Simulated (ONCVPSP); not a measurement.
**Pseudopotential generation for Se**

System: selenium (Se, Z = 34), core [Ar] 3d10, reference valence 4s2 4p4, valence charge 6.
Method: ONCV potential, PBE, fully relativistic, made with ONCVPSP 4.0.1.

**What the run reported**

| quantity | value |
| --- | --- |
| outcome | ended with an error |
| hardware | 1 CPU thread, shared host |

**Diagnosis**

The generator stopped with the message “optimize: ERROR ps0norm > uunorm, code will stop”. In words: the continuity conditions at rc already need more norm inside rc than the all-electron wave has, so norm conservation cannot be met. It was at work on the s channel when it stopped.

**Input**
```
# ATOM AND REFERENCE CONFIGURATION
# atsym  z   nc   nv     iexc    psfile
  Se 34.00    6    2        4      upf
#
#   n    l    f
    1    0    2.00
    2    0    2.00
    2    1    6.00
    3    0    2.00
    3    1    6.00
    3    2   10.00
    4    0    2.00
    4    1    4.00
#
# PSEUDOPOTENTIAL AND OPTIMIZATION
# lmax
    1
#
#   l,   rc,      ep,       ncon, nbas, qcut
    0    1.10    0.00    4    8    7.20
    1    1.45    0.00    4    8    4.70
#
# LOCAL POTENTIAL
# lloc, lpopt,  rc(5),   dvloc0
    4    5    1.05    3.00
#
# VANDERBILT-KLEINMAN-BYLANDER PROJECTORs
# l, nproj, debl
    0    2    0.60
    1    1    1.00
#
# MODEL CORE CHARGE
# icmod, fcfact, rcfact
    3    3.25    1.00
#
# LOG DERIVATIVE ANALYSIS
# epsh1, epsh2, depsh
   -2.00    5.00    0.02
#
# OUTPUT GRID
# rlmax, drl
    6.00    0.01
#
# TEST CONFIGURATIONS
# ncnf
    4
# nvcnf
#   n    l    f
    2
    4    0    2.00
    4    1    3.00
#
    2
    4    0    2.00
    4    1    2.00
#
    2
    4    0    2.00
    4    1    1.00
#
    2
    4    0    1.00
    4    1    5.00
#
```

Launched with:
```bash
oncvpspr.x < Se.dat > Se.out
```

**Output (extracts)**
```
ONCVPSP  (Optimized Norm-Conservinng Vanderbilt PSeudopotential)
relativistic version 4.0.1

#   n    l    f        energy (Ha)
    1    0    2.00    -4.5940271D+02
    2    0    2.00    -5.9036368D+01
    2    1    6.00    -5.1425316D+01    -5.2959982D+01
    3    0    2.00    -7.8434056D+00
    3    1    6.00    -5.5498918D+00    -5.7657024D+00
    3    2   10.00    -1.9383292D+00    -1.9712010D+00
    4    0    2.00    -6.3512018D-01
    4    1    4.00    -2.3480642D-01    -2.4859348D-01

Reference configufation results
  iterations    24
  all-electron total energy (Ha)   -2.43011106D+03

Begin loop to  construct optimized pseudo wave functions
and semi-local pseudopoentials for all angular momenta

WARNING wellstate: negative energy specified for n= 5 l=  0
WARNING scattering state with energy  0.25000000
WARNING will be used for the first projector

   Wellstate for l =  0  n =  5 kap= -1
     eigenvalue =   0.2500
     asymptotic potential =   0.7500
     half-point radius =  5.3976

Calculating optimized projector #   1

 for l=   0

    Fraction of norm inside rc  0.115973
    Optimizing pswf for qcut=   7.19 a_B^-1,  ecut=  25.87 Ha

optimize: ERROR ps0norm > uunorm, code will stop
```

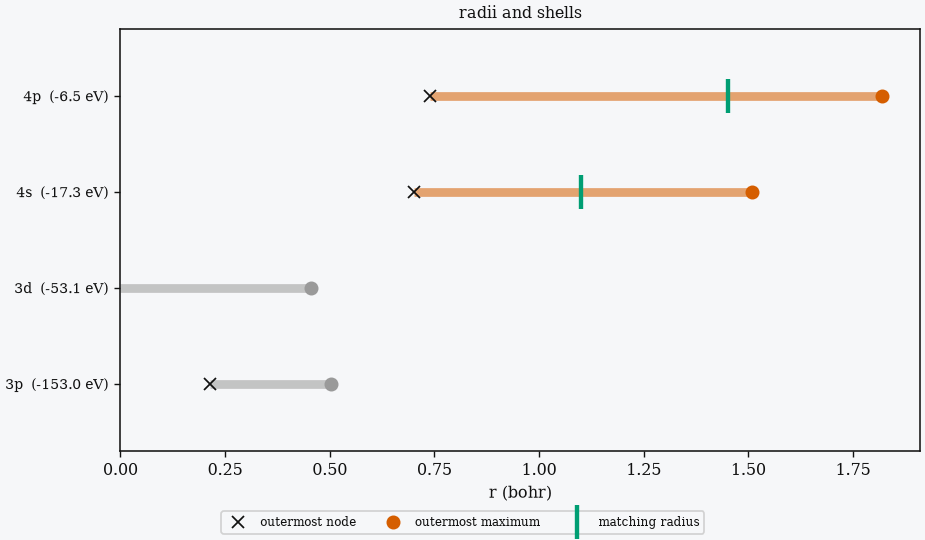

Outer shells of the all-electron reference atom: each bar runs from the outermost node (or the nucleus) to the outermost maximum of u(r); the tick is the radius chosen for the pseudo-wave. Shells without a tick have no pseudo-wave of their own. Levels, nodes and maxima are from ld1.x, scalar-relativistic.

- Radii against the shells: 4s: 1.10 bohr, between node and maximum; 4p: 1.45 bohr, between node and maximum.

Timing: the ONCVPSP run behind this lasted 0.23 s of wall time on one thread (processor not recorded).
